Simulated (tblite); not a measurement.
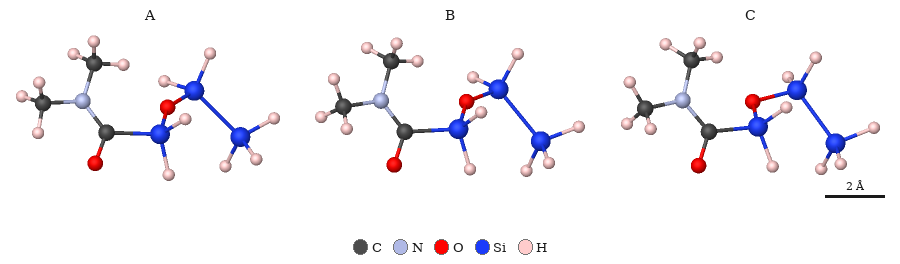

3 geometries from one relaxation of C₃H₁₃NO₂Si₃, in shuffled order. The picture is a ball-and-stick view, seen at a tilt.

These are results of tblite, GFN2-xTB geometry optimisation, gas phase, not measurements. 

Q: Put them in the order of the run, from the start to the converged end.

A: C, B, A. They are steps 0, 39, 93, at +88.9 kJ/mol, +8.32 kJ/mol relative to the last. Over 93 geometry steps the energy falls by 88.9 kJ/mol. The atom that moves furthest after the best rigid fit is an H atom (0.97 Å). By element the largest moves are H 0.97 Å, O 0.80 Å, Si 0.50 Å, C 0.28 Å, N 0.04 Å. Among the contacts that change: Si–Si 2.855 → 3.170 Å, O–Si 1.713 → 1.621 Å, O–Si 1.719 → 1.635 Å, C–Si 1.834 → 1.914 Å. Bond angles that change, for instance: Si–O–Si 112.6° → 153.4°, Si–Si–H 106.0° → 116.8°, O–Si–H 111.0° → 103.7°. Among other motions, groups turn about C–N by about 45°, O–Si by about 20°. The run took 0.88 s on 1 thread of Arm Neoverse V2 (shared host).
